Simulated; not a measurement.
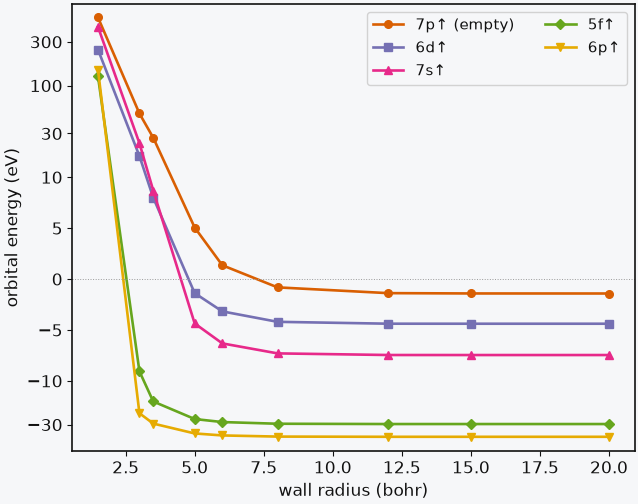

System: the neutral seaborgium atom, configuration [Rn] 5f14 6d4 7s2 (high spin). It is put inside a hard spherical wall of varying radius. Computed with the in-house radial solver: scalar-relativistic Kohn-Sham, PBE, spin-polarised, spherical densities, finite nucleus. The plot shows the outer orbital energies (spin up), on a scale that is linear within ±10 eV and logarithmic beyond.

Describe the level shifts under confinement.

The levels rise as the wall closes in: 6d↑ goes from −4.38 eV at 20 bohr to 246.7 eV at 1.5 bohr and passes zero between 5 and 3.5 bohr. On compression 6d↑ drops below 7s↑ between 5 and 3.5 bohr and 5f↑ drops below 6p↑ between 3 and 1.5 bohr; in each crossing pair the level of higher l rises less. The fastest to rise is 7p↑ (by 554.5 eV), the slowest 5f↑ (by 155.3 eV): the wall presses hardest on the most extended orbitals.

Run times: 9 timed runs behind this needed 0.34 to 0.41 s of wall time each (median 0.39 s), on one thread (processor not recorded).
